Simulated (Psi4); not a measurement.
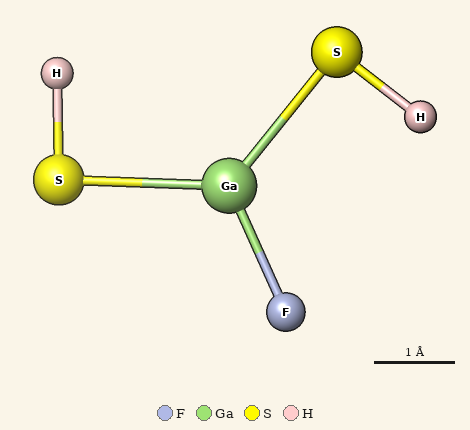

Figure 1. The structure as given in the input (ball-and-stick view, seen at a tilt). Sticks mark near contacts. Bond lengths as drawn: F–Ga 1.75 Å, Ga–S 2.18 Å and H–S 1.34 to 1.35 Å.

**Single-point calculation of GaH2S2F**

- system: GaH2S2F, SMILES [F][Ga]([SH])[SH]
- method: B3LYP/def2-TZVPP, RKS, dispersion D4 (Psi4 1.11)

The geometry was optimised with PBE0/def2-TZVP.

**The input (calc.inp)**
```
memory 3300 mb

molecule {
  0 1
  F
  Ga 1 1.750433
  S 2 2.182524 1 116.47857
  S 2 2.17895 1 116.26392 3 179.98943
  H 3 1.345093 2 91.76585 1 -0.01556
  H 4 1.344492 2 92.70836 1 179.99842
  symmetry c1
}

set {
  basis def2-TZVPP
  reference rks
  scf_type df
  dft_radial_points 99
  dft_spherical_points 590
}

e, wfn = energy("b3lyp-d4", return_wfn=True)
```

Hardware: 2 threads of Intel Xeon @ 2.50GHz (Skylake/Cascade Lake), 189 GiB of memory available, shared host.

Run as:
```bash
psi4 -n 2 calc.inp calc.out
```

**What the program printed**
```
Psi4 1.11 release

   => Loading Basis Set <=

    Name: DEF2-TZVPP
    Role: ORBITAL
    Keyword: BASIS

   => B3LYP-D4(BJ,EEQ)ATM: Empirical Dispersion <=

        a1 =       0.408680
        a2 =       4.538071
       alp =      16.000000
        s6 =       1.000000
        s8 =       2.029294
        s9 =       1.000000
        ga =       3.000000
        gc =       2.000000
        wf =       6.000000

         ---------------------------------------------------------
                                   SCF
                              RKS Reference
                        2 Threads,   3147 MiB Core
         ---------------------------------------------------------

  ==> Geometry <==

    Molecular point group: c1
    Full point group: C1

    Geometry (in Angstrom), charge = 0, multiplicity = 1:

       Center              X                  Y                   Z               Mass
    ------------   -----------------  -----------------  -----------------  -----------------
         F           -0.000073973483     0.007596403550    -1.949834310935    18.998403162730
         GA          -0.000073973483     0.007596403550    -0.199401310935    68.925573500000
         S           -0.000073973483    -1.945983421071     0.773705507153    31.972071174400
         S            0.000286504209     1.961603035978     0.764798384660    31.972071174400
         H           -0.000439091256    -2.582526972324    -0.411236412393     1.007825032230
         H            0.000150345936     1.424292744528     1.997257864816     1.007825032230

  Running in c1 symmetry.

  Rotational constants: A =      0.14419  B =      0.06664  C =      0.04558 [cm^-1]
  Rotational constants: A =   4322.56305  B =   1997.91212  C =   1366.36897 [MHz]
  Nuclear repulsion =  437.424651115563847

  Charge       = 0
  Multiplicity = 1
  Electrons    = 74
  Nalpha       = 37
  Nbeta        = 37

  ==> Algorithm <==

  SCF Algorithm Type is DF.
  DIIS enabled.
  MOM disabled.
  Fractional occupation disabled.
  Guess Type is SAD.
  Energy threshold   = 1.00e-06
  Density threshold  = 1.00e-06
  Integral threshold = 1.00e-12

  ==> Primary Basis <==

  Basis Set: DEF2-TZVPP
    Blend: DEF2-TZVPP
    Number of shells: 67
    Number of basis functions: 191
    Number of Cartesian functions: 217
    Spherical Harmonics?: true
    Max angular momentum: 3

  ==> DFT Potential <==

   => LibXC <=

    Version 7.1.2

   => Composite Functional: B3LYP-D4BJEEQATM <=

    B3LYP-d4bjeeqatm Hyb-GGA Exchange-Correlation Functional

    Deriv               =              1
    GGA                 =           TRUE
    Meta                =          FALSE

    Exchange Hybrid     =           TRUE
    MP2 Hybrid          =          FALSE

   => Exchange Functionals <=

    0.0800   Slater exchange
    0.7200         Becke 88

   => Exact (HF) Exchange <=

    0.2000               HF

   => Correlation Functionals <=

    0.1900   Vosko, Wilk & Nusair (VWN5_RPA)
    0.8100   Lee, Yang & Parr

   => LibXC Density Thresholds  <==

    XC_HYB_GGA_XC_B3LYP:  1.00E-15

   => Molecular Quadrature <=

    Radial Scheme          =       TREUTLER
    Pruning Scheme         =           NONE
    Nuclear Scheme         =       TREUTLER

    Blocking Scheme        =         OCTREE
    BS radius alpha        =              1
    Pruning alpha          =              1
    Radial Points          =             99
    Spherical Points       =            590
    Total Points           =         332854
    Total Blocks           =           2488
    Max Points             =            256
    Max Functions          =            171
    Weights Tolerance      =       1.00E-15

   => Loading Basis Set <=

    Name: (DEF2-TZVPP AUX)
    Role: JKFIT
    Keyword: DF_BASIS_SCF

  ==> Integral Setup <==

  DFHelper Memory: AOs need 0.168 GiB; user supplied 1.168 GiB.
  SCF_SUBTYPE=INCORE selected. In-core MEM_DF algorithm will be used.
  Using in-core AOs.

  ==> MemDFJK: Density-Fitted J/K Matrices <==

    J tasked:                   Yes
    K tasked:                   Yes
    wK tasked:                   No
    Memory [MiB]:              1195
    Algorithm:                 Core
    Schwarz Cutoff:           1E-12
    Mask sparsity (%):       9.8188
    Fitting Condition:        1E-10

   => Auxiliary Basis Set <=

  Basis Set: (DEF2-TZVPP AUX)
    Blend: DEF2-UNIVERSAL-JKFIT
    Number of shells: 173
    Number of basis functions: 635
    Number of Cartesian functions: 814
    Spherical Harmonics?: true
    Max angular momentum: 5

  Cached 100.0% of DFT collocation blocks in 1.137 [GiB].

  Minimum eigenvalue in the overlap matrix is 3.0130559631E-03.
  Reciprocal condition number of the overlap matrix is 6.1829249752E-04.
    Using symmetric orthogonalization.

  ==> Pre-Iterations <==

  SCF Guess: Superposition of Atomic Densities via on-the-fly atomic UHF (no occupation information).

   -------------------------
    Irrep   Nso     Nmo
   -------------------------
     A        191     191
   -------------------------
    Total     191     191
   -------------------------

  ==> Iterations <==

                           Total Energy        Delta E     RMS |[F,P]|

   @DF-RKS iter SAD: -2819.15616396806763   -2.81916e+03   0.00000e+00
   @DF-RKS iter   1: -2820.35797557288151   -1.20181e+00   1.78532e-02 ADIIS/DIIS
   @DF-RKS iter   2: -2763.12195138617562    5.72360e+01   5.23825e-02 ADIIS/DIIS
   @DF-RKS iter   3: -2822.45664585915529   -5.93347e+01   3.01911e-03 ADIIS/DIIS
   @DF-RKS iter   4: -2822.45516001425176    1.48584e-03   2.47576e-03 ADIIS/DIIS
   @DF-RKS iter   5: -2822.57008865705302   -1.14929e-01   6.86606e-04 ADIIS/DIIS
   @DF-RKS iter   6: -2822.57368614050256   -3.59748e-03   3.06668e-04 ADIIS/DIIS
   @DF-RKS iter   7: -2822.57471856991197   -1.03243e-03   8.66927e-05 DIIS
   @DF-RKS iter   8: -2822.57479822941559   -7.96595e-05   1.38187e-05 DIIS
   @DF-RKS iter   9: -2822.57480023709104   -2.00768e-06   3.77546e-06 DIIS
   @DF-RKS iter  10: -2822.57480043164742   -1.94556e-07   5.66929e-07 DIIS
  Energy and wave function converged.

  ==> Post-Iterations <==

   Electrons on quadrature grid:
      Ntotal   =   74.0000000411 ; deviation = 4.112e-08

    Orbital Energies [Eh]
    ---------------------

    Doubly Occupied:

       1A   -372.598673     2A    -88.877456     3A    -88.876345
       4A    -45.959377     5A    -40.713577     6A    -40.709999
       7A    -40.709572     8A    -24.643441     9A     -7.955435
      10A     -7.954487    11A     -5.917484    12A     -5.916494
      13A     -5.914989    14A     -5.914018    15A     -5.910915
      16A     -5.910023    17A     -5.541202    18A     -3.829217
      19A     -3.821858    20A     -3.821336    21A     -1.141421
      22A     -0.884688    23A     -0.879821    24A     -0.878728
      25A     -0.878627    26A     -0.871542    27A     -0.747260
      28A     -0.736296    29A     -0.483880    30A     -0.436775
      31A     -0.425583    32A     -0.400128    33A     -0.396785
      34A     -0.370161    35A     -0.325429    36A     -0.302015
      37A     -0.283226

    Virtual:

      38A     -0.055764    39A     -0.038339    40A     -0.012554
      41A      0.003834    42A      0.038491    43A      0.081871
      44A      0.127679    45A      0.142823    46A      0.161040
      47A      0.164349    48A      0.177672    49A      0.179540
      50A      0.201061    51A      0.204651    52A      0.222655
      53A      0.247347    54A      0.272860    55A      0.305267
      56A      0.313869    57A      0.325071    58A      0.350221
      59A      0.351206    60A      0.379399    61A      0.391533
      62A      0.422295    63A      0.450227    64A      0.459964
      65A      0.481585    66A      0.500390    67A      0.544296
      68A      0.569972    69A      0.610625    70A      0.619530
      71A      0.649627    72A      0.672295    73A      0.750121
      74A      0.770480    75A      0.786732    76A      0.790088
      77A      0.803990    78A      0.834158    79A      0.847811
      80A      0.851506    81A      0.859158    82A      0.891034
      83A      0.951717    84A      0.993042    85A      0.999299
      86A      1.017156    87A      1.053298    88A      1.073839
      89A      1.075838    90A      1.109034    91A      1.149003
      92A      1.199293    93A      1.225156    94A      1.289184
      95A      1.417750    96A      1.437258    97A      1.497313
      98A      1.502995    99A      1.524711   100A      1.535170
     101A      1.548517   102A      1.582406   103A      1.607055
     104A      1.621529   105A      1.645884   106A      1.718256
     107A      1.747347   108A      1.753066   109A      1.771336
     110A      1.775672   111A      1.794109   112A      1.799351
     113A      1.854879   114A      1.882998   115A      1.885276
     116A      1.936823   117A      1.941026   118A      1.991936
     119A      1.993407   120A      1.999201   121A      2.058749
     122A      2.111670   123A      2.127002   124A      2.234586
     125A      2.274116   126A      2.312009   127A      2.353819
     128A      2.393673   129A      2.408853   130A      2.445837
     131A      2.482750   132A      2.512713   133A      2.553127
     134A      2.633177   135A      2.660642   136A      2.685686
     137A      3.208892   138A      3.275491   139A      3.289310
     140A      3.291322   141A      3.298755   142A      3.299368
     143A      3.410693   144A      3.439713   145A      3.588713
     146A      3.593750   147A      3.697419   148A      3.736345
     149A      3.911712   150A      3.950702   151A      3.956283
     152A      3.956634   153A      3.963055   154A      4.015960
     155A      4.072671   156A      4.182319   157A      4.249308
     158A      4.561467   159A      4.570721   160A      5.355943
     161A      6.714583   162A      6.719710   163A      6.738408
     164A      6.748866   165A      6.748905   166A      6.751075
     167A      6.805357   168A      6.847465   169A      6.895742
     170A      6.895796   171A      6.899326   172A      6.907324
     173A      6.911091   174A      6.936609   175A      6.967082
     176A      7.215859   177A      7.224576   178A      8.305318
     179A      8.324934   180A      8.518539   181A      8.571824
     182A      8.805962   183A      8.811741   184A      8.819939
     185A      9.084670   186A      9.153151   187A      9.219407
     188A      9.247683   189A     19.723301   190A     19.810470
     191A     56.816606

    Final Occupation by Irrep:
              A
    DOCC [    37 ]
    NA   [    37 ]
    NB   [    37 ]

  @DF-RKS Final Energy: -2822.57480043164742

   => Energetics <=

    Nuclear Repulsion Energy =            437.4246511155638473
    One-Electron Energy =               -4797.6366134165828043
    Two-Electron Energy =                1648.6200171843079261
    DFT Exchange-Correlation Energy =    -110.9731977731818944
    Empirical Dispersion Energy =          -0.0096575417549656
    VV10 Nonlocal Energy =                  0.0000000000000000
    Total Energy =                      -2822.5748004316474180

Computation Completed

Properties will be evaluated at   0.000000,   0.000000,   0.000000 [a0]

Properties computed using the SCF density matrix

 Multipole Moments:

 ------------------------------------------------------------------------------------
     Multipole            Electronic (a.u.)      Nuclear  (a.u.)        Total (a.u.)
 ------------------------------------------------------------------------------------

 L = 1.  Multiply by 2.5417464519 to convert [e a0] to [Debye]
 Dipole X            :         -0.0004881            0.0002888           -0.0001993
 Dipole Y            :          0.9062261           -1.1422719           -0.2360458
 Dipole Z            :         -4.0116543            4.6716567            0.6600025
 Magnitude           :                                                    0.7009429

 ------------------------------------------------------------------------------------

	total time  =         38 seconds =       0.63 minutes

    Psi4 run time: 0:00:37.92
```

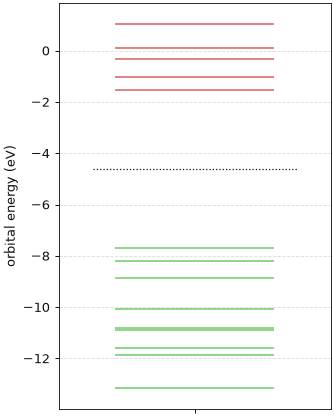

Figure 2. Orbital energies near the frontier; the dotted line parts filled from empty levels, and levels within 0.02 eV of each other stand side by side. Highest filled −7.71 eV, lowest empty −1.52 eV, 6.19 eV apart.

**Key numbers**

| quantity | value |
| --- | --- |
| outcome | converged |
| total energy | −2822.574800 hartree |
| dispersion energy | −0.009658 hartree |
| basis functions | 191 |
| HOMO | −7.71 eV |
| LUMO | −1.52 eV |
| dipole moment | 1.78 D |
| wall time | 41 s (CPU time 83 s) |
| peak memory | 1.6 GiB |
